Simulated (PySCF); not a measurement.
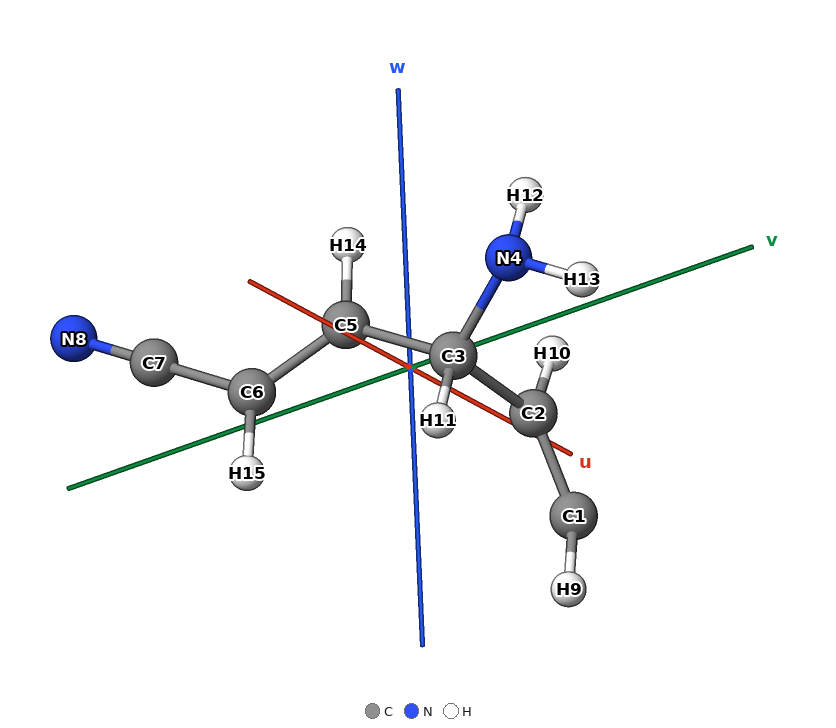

The lines u, v and w are the principal axes of the g tensor. Charge 0, doublet. The geometry was computed by an optimisation with GFN2-xTB. No frequency run is at hand to confirm it as a minimum. Properties computed with UKS B3LYP, pcH-1 on C H N, non-relativistic, mean-field spin-orbit, GIAO (PySCF 2.14.0).

Question: Along which axis does g lie farthest from the free-electron value?

Answer: Along v: the shift is 413 ppm.

Give the principal values and shifts.

```json
{"axis": "u", "g": "2.00220", "shift (ppm)": "−116"}
{"axis": "v", "g": "2.00273", "shift (ppm)": "413"}
{"axis": "w", "g": "2.00192", "shift (ppm)": "−397"}
```

Cost: the PySCF run behind this (15 atoms in its input) took 66 s of wall time on one thread of Arm Neoverse V2, with a peak memory of 0.97 GiB. The host was shared, so the time is rough.
